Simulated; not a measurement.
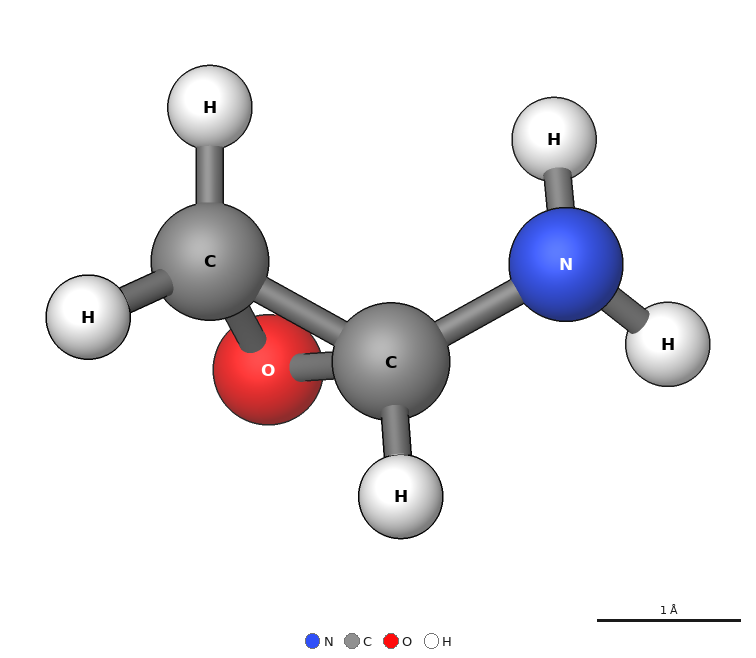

The picture shows the input geometry.

Input:

```yaml
crystal:
  periodic: [false, false, false]
  atoms:
    - {symbol: N, position_ang: [-0.917680, 0.936418, -0.380949]}
    - {symbol: C, position_ang: [0.237421, 0.391927, 0.206496]}
    - {symbol: C, position_ang: [0.389782, -1.035190, 0.421222]}
    - {symbol: O, position_ang: [1.157441, -0.374704, -0.580323]}
    - {symbol: H, position_ang: [-1.360614, 0.284148, -1.014622]}
    - {symbol: H, position_ang: [-0.713741, 1.790203, -0.883780]}
    - {symbol: H, position_ang: [0.729013, 1.078248, 0.891539]}
    - {symbol: H, position_ang: [0.948427, -1.410226, 1.275643]}
    - {symbol: H, position_ang: [-0.381649, -1.707025, 0.047672]}
basis:
  gaussian: {orbitals: def2-SVP}
hamiltonian: {xc: {name: BLYP}, dispersion: d3bjatm}
md: {timestep: 0.5 fs, n_steps: 50, ensemble: nvt_nose_hoover, temperature: 1500, initial_velocities: maxwell_boltzmann, seed: 206}
```

It was started with:

```sh
dft run in.yaml --threads 2 --pin off --events-out ev --progress --plain --max-ram 4352MiB
```

What the program printed (its end):

```
mean field -5683.84686846 eV, -208.8775197660 hartree, gradient 2.5e-5 eV, S^2 0.000000; 1 other end points of the search recorded, 0 dependent functions left out
the calculation of the forces begins
reference -5683.84713570 eV, -208.8775295870 hartree; 16, 16 occupied and 65, 65 virtual orbitals, 921 factors
md step    50: t =    25.00 fs  T =   418.4 K  F+E_penalty+E_count = -5684.11517455 eV  E_kin = 0.378556 eV  conserved = -5683.75322797 eV  (48 SCF iters, 3 dispersion substeps)
Total energy: -5684.11544180 eV, -208.8873896541 hartree
Atom 0 at    -0.943291     0.971990    -0.372158 Å, force    -2.732256     0.366982    -1.709839 eV/Å
Atom 1 at     0.230718     0.420730     0.145643 Å, force    -0.558442    -1.121844    -0.499493 eV/Å
Atom 2 at     0.360495    -1.006044     0.398939 Å, force     0.785021    -3.263842    -0.700520 eV/Å
Atom 3 at     1.245964    -0.427009    -0.524419 Å, force     0.469160     1.939152    -1.478881 eV/Å
Atom 4 at    -1.863270     0.419180    -0.296271 Å, force     1.920052     0.586760    -0.168166 eV/Å
Atom 5 at    -1.029772     1.599889    -1.239146 Å, force     0.847992    -1.004689     1.555119 eV/Å
Atom 6 at     0.711007     0.917605     0.919553 Å, force     1.260391     2.086634     1.621701 eV/Å
Atom 7 at     0.987966    -1.548866     1.158684 Å, force    -0.970745     0.594238     0.572474 eV/Å
Atom 8 at    -0.204815    -1.707083    -0.245207 Å, force    -1.021172    -0.183391     0.807604 eV/Å
Dipole moment:    -0.434352     0.028851     0.040673 e Å
```

Self-consistency was reached.

The run behind this (9 atoms in its input) took 55 s of wall time on 2 threads of Arm Neoverse V1. The host was shared with other jobs. The program was a development build.
